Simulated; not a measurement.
**BH₄NSi (SMILES B1N[SiH2]1): density, localisation and related maps**

Input

```
crystal:
  periodic: [false, false, false]
  atoms:
    - {symbol: B, position_ang: [-0.969556, -0.542007, -0.276497]}
    - {symbol: N, position_ang: [0.011943, 0.233586, -0.852387]}
    - {symbol: Si, position_ang: [0.495361, 0.055668, 0.826435]}
    - {symbol: H, position_ang: [-1.973670, -1.065227, -0.634500]}
    - {symbol: H, position_ang: [0.216656, 0.620375, -1.761158]}
    - {symbol: H, position_ang: [0.516608, 1.316260, 1.611976]}
    - {symbol: H, position_ang: [1.764057, -0.686756, 1.040530]}
basis:
  gaussian: {orbitals: def2-TZVPP}
hamiltonian: {xc: pbe0, dispersion: d4}
output: {orbitals: {seedname: orbitals}}
```

Run with:

```sh
dft run in.yaml --threads 2 --pin off --events-out ev --progress --plain --max-ram 4352MiB
```

Geometry: PBE0-D4/def2-TZVP.

Level of theory: RKS PBE0-D4/def2-TZVPP.

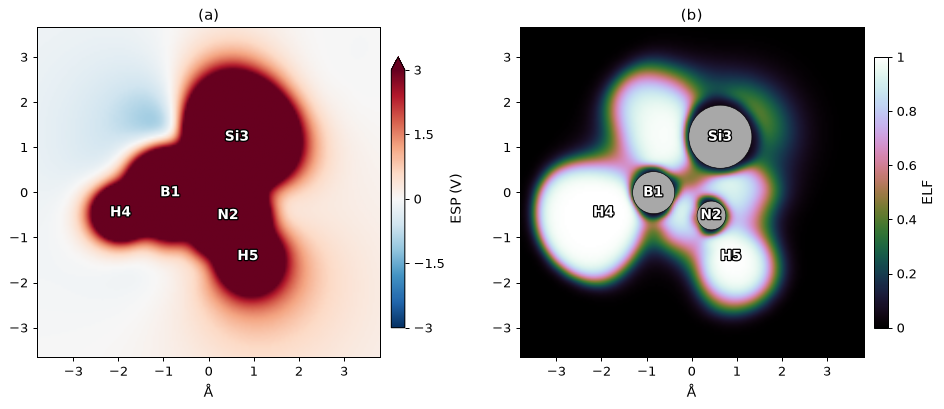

Figure 1. (a) molecular electrostatic potential; (b) ELF on the plane of atoms B1, Si3 and N2. Grey discs cover the atomic cores in the ELF map.

> Read the bonding off the picture.

The plane passes through B, N, Si and H nuclei.
B–N (1.38 Å): the ELF peaks at about 0.90 between the atoms; a short, strongly polar bond.
Si–N (1.76 Å): the ELF peaks at about 0.85 between the atoms (a polar covalent bond).
Si–B (1.93 Å): the ELF peaks at about 0.65 between the atoms.
N–H (1.01 Å): the ELF climbs to about 1 towards the hydrogen, as it does in any bond to H; an ordinary covalent bond to hydrogen.
B–H (1.19 Å): the ELF climbs to about 1 towards the hydrogen: a covalent bond by its length.
In this plane, outside the dense part of the molecule, the potential is most negative (−1.0 V) near H4.

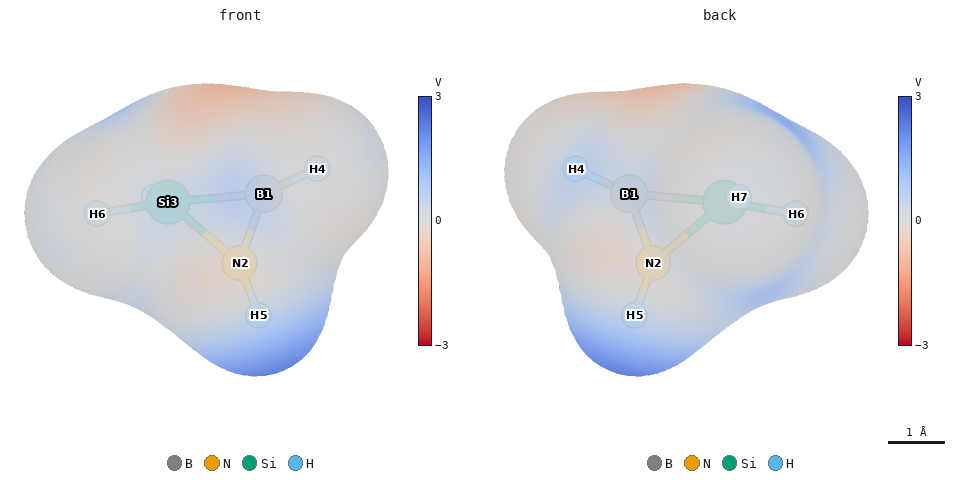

Figure 2. The molecular electrostatic potential painted on the density surface at 0.002 e/bohr³, seen from the front and from behind; the colour scale runs from red (negative) to blue (positive).

> Describe the electrostatic potential map.

The most negative region (about −0.8 V) lies over H4, the most positive (about +2.1 V) over H5.

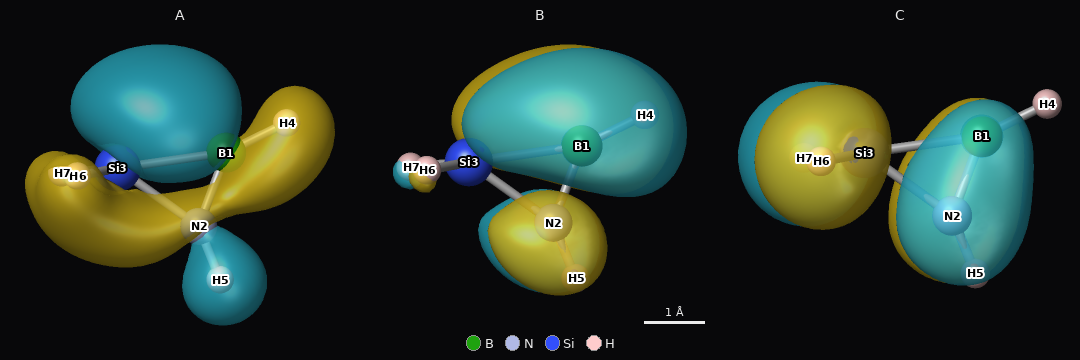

Figure 3. Three frontier orbitals at ±0.08 Å⁻³ᐟ² (yellow and cyan are the two phases), in no order.

> Which picture is the HOMO−1, the HOMO and the LUMO?

C is the HOMO−1 (−8.54 eV). By Hirshfeld shares it lies mainly on N2 (about 35 %), Si3 (about 20 %), H7 (about 15 %), H6 (about 15 %) and B1 (about 10 %). A is the HOMO (−7.06 eV). Its weight (Hirshfeld) is mainly on Si3 (about 45 %), B1 (about 30 %) and N2 (about 10 %). B is the LUMO (−0.32 eV). It lies mainly on B1 (about 50 %), N2 (about 20 %), Si3 (about 15 %) and H4 (about 10 %).

> What is the HOMO–LUMO gap?

6.74 eV between the orbital energies.

Time and hardware: the PBE0-D4/def2-TZVPP single point behind this (7 atoms in its input) needed 1.8 s of wall time on 2 threads of Arm Neoverse V1. The host was shared with other jobs. The program was a development build.
